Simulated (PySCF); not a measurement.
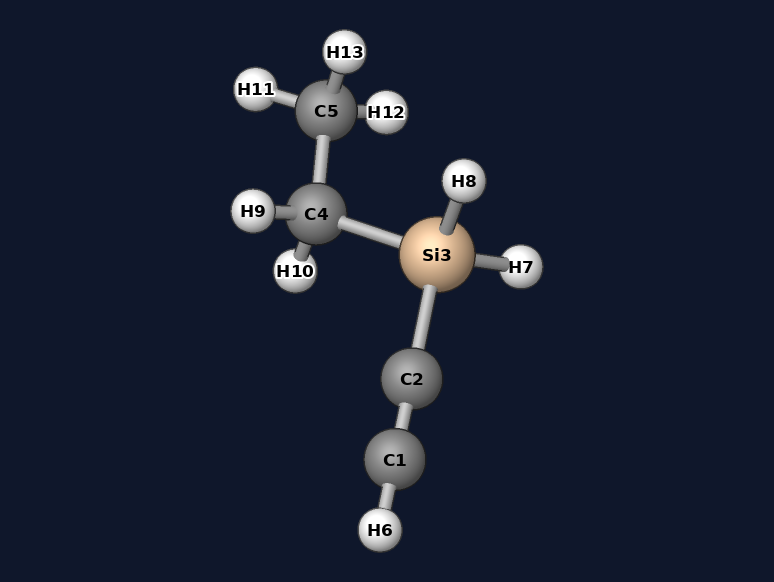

Geometry: an end point of a reaction path computed with GFN2-xTB. Properties computed with GIAO PBE0/pcSseg-1 NMR shielding, non-relativistic, gas phase (PySCF 2.14.0). Principal shieldings σ11 ≤ σ22 ≤ σ33, span Ω = σ33 − σ11, skew κ = 3(σiso − σ22)/Ω.

Question: Which C atom has the most anisotropic shielding?

Answer: C2, with a span of 289 ppm.

Give the shielding tensors of the C atoms.

```tsv
atom	σ11	σ22	σ33	σiso	Ω	κ
C1	−1.5	1.1	249.3	83.0	250.9	0.98
C2	1.3	8.1	290.3	99.9	289.0	0.95
C4	171.6	172.4	188.6	177.6	17.0	0.90
C5	169.3	170.5	188.4	176.1	19.1	0.88
```

Shieldings and span in ppm.

Cost: the PBE0/pcSseg-1 NMR shielding run behind this (13 atoms in its input) took 8.9 s of wall time on one thread of Arm Neoverse V1, with a peak memory of 0.66 GiB. The host was shared, so the time is rough.
